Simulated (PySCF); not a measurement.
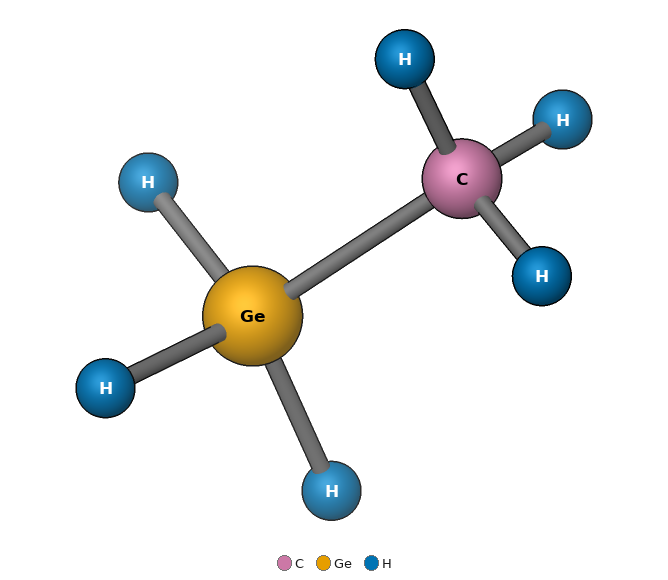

Rendered structure (ball-and-stick style). Every bond is drawn as one stick, whatever its order.

The computed structure is the end point of a PBE0-D3(BJ)/def2-SVP optimisation. No frequency run is at hand to confirm it as a minimum.

Identify the structure.

The molecule is CH₆Ge. SMILES: `[CH3][GeH3]`. Coordination: 1 C tetrahedral; 1 Ge tetrahedral.

More results for the same structure follow; atom numbers are the same in all pictures, views and colours differ.

Geometry

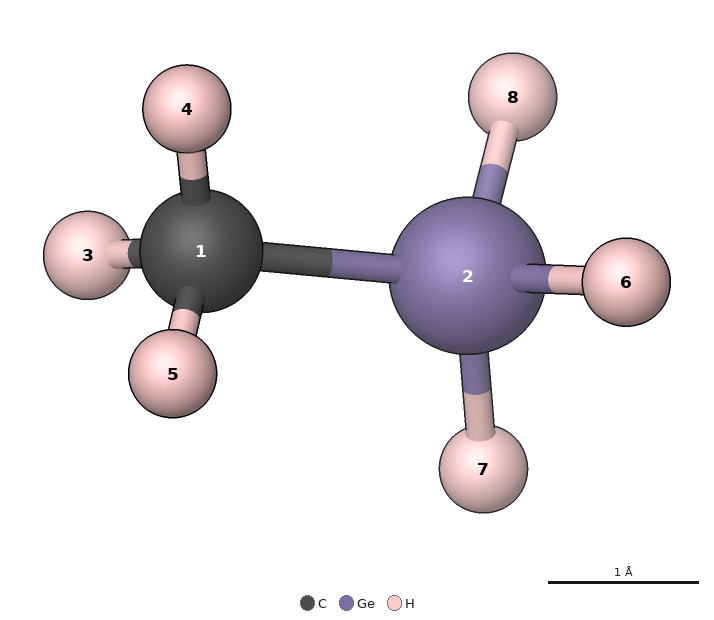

Atoms carry their numbers in the input. No frequency run is at hand to confirm it as a minimum.

Give these bond angles: Ge2–C1–H3, H3–C1–H4, C1–Ge2–H6, H6–Ge2–H7.

```csv
angle,degrees
Ge2–C1–H3,110.4
H3–C1–H4,108.4
C1–Ge2–H6,110.4
H6–Ge2–H7,108.6
```

Excitation

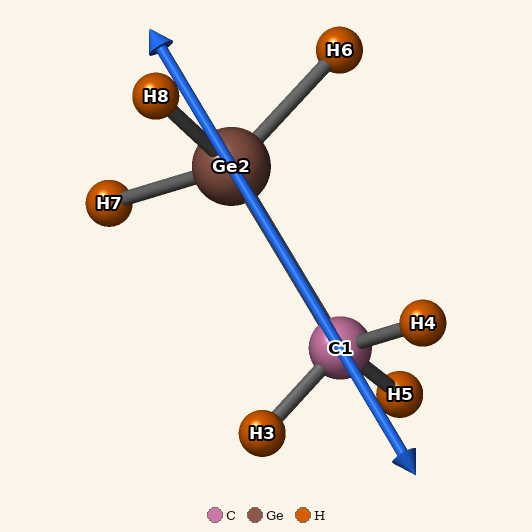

The double arrow shows the direction of the transition dipole to excited singlet state 1 (its length means nothing). No frequency run is at hand to confirm it as a minimum. Properties computed with TDDFT ωB97X-D/def2-SVPD, vertical, IEF-PCM methanol (non-equilibrium linear response), core orbitals frozen in the response (PySCF 2.14.0).

> How is the transition polarised?

Nearly parallel to the C1–Ge2 bond.

> Give its energy, strength and character.

8.43 eV (147 nm), oscillator strength 0.026, mainly HOMO → LUMO (weight 0.80); transition dipole 0.90 D.

Quadrupole coupling

No frequency run is at hand to confirm it as a minimum. Electric field gradients from the ground-state density, PBE0/pcSseg-1 in methanol (IEF-PCM) (PySCF 2.14.0), non-relativistic apart from any core potentials.

Give the largest field-gradient component, the quadrupole coupling constant and the asymmetry for 73Ge at Ge2 (Q = −196 mb), 2H at H3 (Q = 2.86 mb), 2H at H6 (Q = 2.86 mb).

```csv
atom,V_zz (a.u.),e²qQ/h (MHz),η
Ge2,−0.115,5.29,0.01
H3,0.298,0.200,0.01
H6,0.134,0.090,0.00
```

NMR shielding

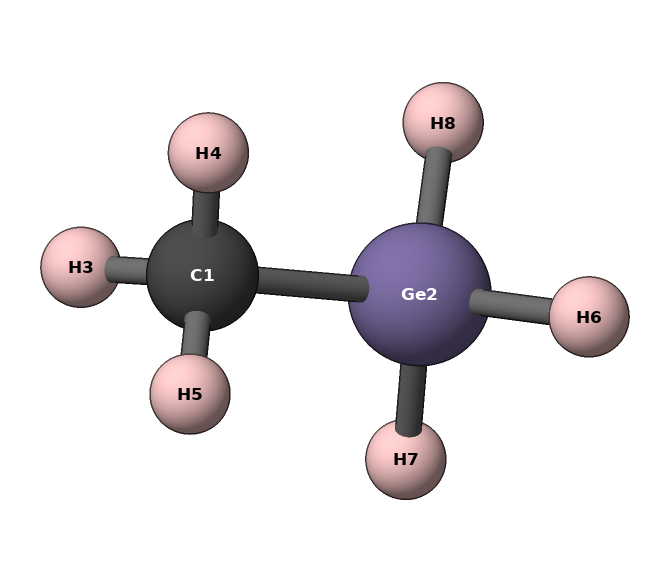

No frequency run is at hand to confirm it as a minimum. Properties computed with GIAO PBE0/pcSseg-1 NMR shielding, non-relativistic, IEF-PCM tetrahydrofuran (PySCF 2.14.0). Principal shieldings σ11 ≤ σ22 ≤ σ33, span Ω = σ33 − σ11, skew κ = 3(σiso − σ22)/Ω.

Give the shielding tensors of the C atoms.

```json
{"atom": "C1", "σ11": "192.0", "σ22": "194.9", "σ33": "194.9", "σiso": "194.0", "Ω": "2.9", "κ": "−1.00"}
```

Shieldings and span in ppm.

Wall times with 8 atoms in the input: PBE0/pcSseg-1 NMR shielding (2 runs), 5.2 to 7.2 s each; TDDFT wB97X-D/def2-SVPD, 7.9 s; PBE0-D3(BJ)/def2-SVP geometry optimisation, 13 s. They ran on one thread of Arm Neoverse N1. The times give a sense of scale, and aren't a controlled comparison. The hosts were shared with other jobs, which can slow a run.
